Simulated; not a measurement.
Below: the electronic bands of Al wire along [100], 16 atoms a period.

Method: DFT PBE, plane waves, PAW; bands of a perfect wire; PAW set soft_1. Settings: cutoff 420 eV, 1×1×23 k-mesh, Fermi-Dirac occupations, smearing width 0.05 eV, PAW set soft 1. The program's warnings: xc potential rough in thin density.

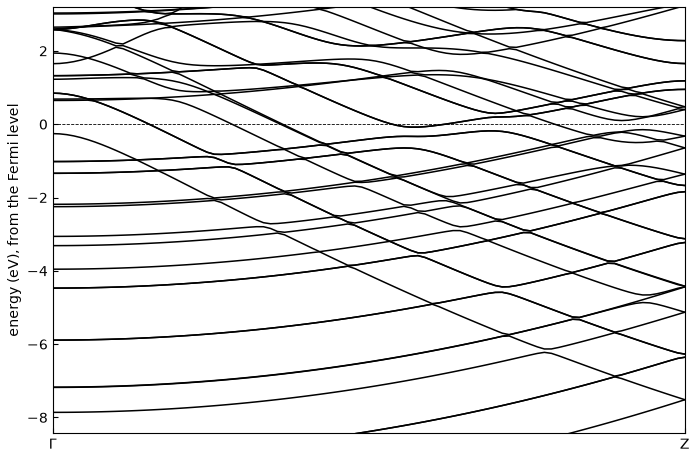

Electronic bands along the path.

Question: What are the main numbers here, and why do they look so?

Of the bands kept, 7 cross the Fermi level on this path. An even count of 48 valence electrons could fill 24 bands, but bands overlap in energy here, so the system is a metal.

Run time: 11 s on 8 threads of AMD EPYC 7B13 (Zen 3), shared host (SCF, bands and DOS, PBE, Al, 16 atoms, k-mesh 1×1×23, cutoff 420 eV).

[Hosts, paths, dates, database ids (printed as entryN), source tags and the programs' standing remarks are cut or masked in the printed files.]
